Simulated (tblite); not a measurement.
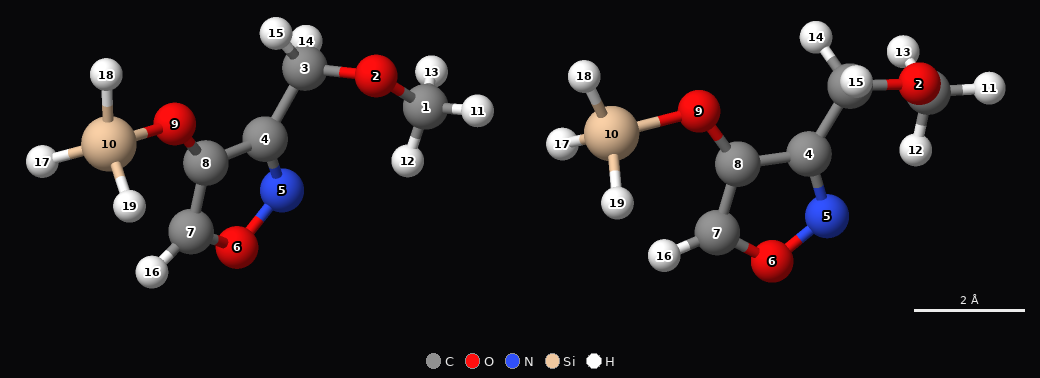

Two geometries of C$_{5}$H$_{9}$NO$_{3}$Si, drawn at one scale. One is the start of a relaxation, the other its converged end. Style: ball-and-stick. Shown at a tilt.

Computed with GFN2-xTB geometry optimisation, gas phase in tblite. 

Which of the two is the end point?

Answer. The left one is the relaxed one. The atom that moves furthest after the best rigid fit is H15 (1.79 Å). By element the largest moves are H 1.79 Å, N 1.06 Å, C 0.91 Å, O 0.78 Å, Si 0.66 Å. Among the contacts that change: O9–Si10 1.729 → 1.634 Å, C1–O2 1.344 → 1.409 Å, C8–O9 1.395 → 1.332 Å, C1–H11 1.141 → 1.088 Å. Bond angles that change, for instance: C8–O9–Si10 117.0° → 131.4°, O6–C7–H16 130.1° → 117.9°, O9–Si10–H18 109.0° → 98.1°. Among other motions, torsion angles change about C3–C4 by about 75°. Over 164 geometry steps the energy falls by 0.809 eV.

Timing: the GFN2-xTB geometry optimisation behind this (19 atoms in its input) took 2.4 s (wall time) on one thread of Arm Neoverse N1, with a peak memory of 0.18 GiB. The host was shared with other jobs, which can slow a run.
